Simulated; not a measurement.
Am¹⁵⁺ (Z = 95, 80 electrons); electrons: [Xe] 4f14 5d10 6s2. Method: scalar-relativistic Kohn-Sham, LB94 model potential, spin-polarised, spherical densities, finite nucleus; computed with the in-house radial solver.

Wanted: the number of electrons inside radius r (solid) and the radial density 4πr²ρ (dashed).

The count levels off at 80 electrons. Half of them lie within 0.279 bohr, 90 % within 0.819 bohr and 99 % within 1.38 bohr. The radial density has minima at 0.0164, 0.0714 and 0.199 bohr, where the count stands at 1.8, 10.8 and 30.2; these part the shells that the density resolves.

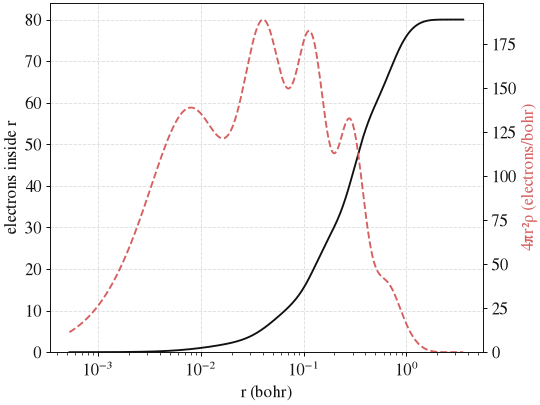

Time and hardware: the run behind this took 14 s (wall time) on one thread (processor not recorded).
